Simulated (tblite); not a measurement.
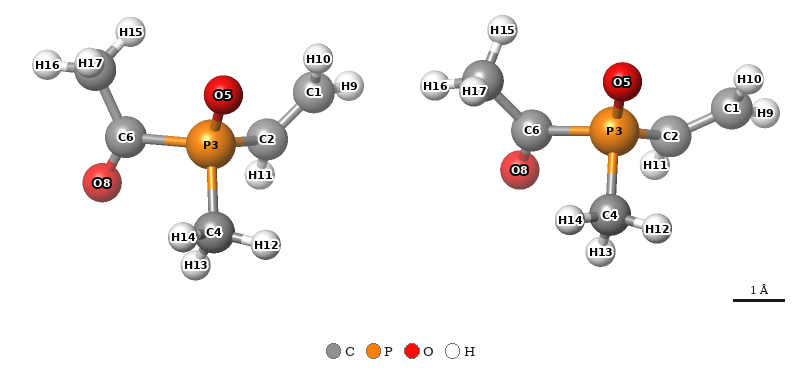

Two geometries of C5H9O2P, drawn at one scale. One is the start of a relaxation, the other its converged end. The picture is a ball-and-stick view, seen at a tilt.

Method: GFN2-xTB geometry optimisation, gas phase (tblite). 

### Which of the two is the end point?

The left one is the relaxed one. The atom that moves furthest after the best rigid fit is an H atom (0.74 Å). By element the largest moves are H 0.74 Å, O 0.56 Å, C 0.48 Å, P 0.30 Å. Some distances before and after: C–P 1.807 → 1.882 Å, C–P 1.753 → 1.814 Å, C–P 1.777 → 1.832 Å, O–P 1.513 → 1.469 Å. Bond angles that change, for instance: C–P–O 123.1° → 115.0°, C–P–C 96.3° → 103.3°, C–C–P 123.8° → 118.7°. Groups turn about C–P by about 25°. After 160 geometry steps the energy has fallen by 8.13 kcal/mol.
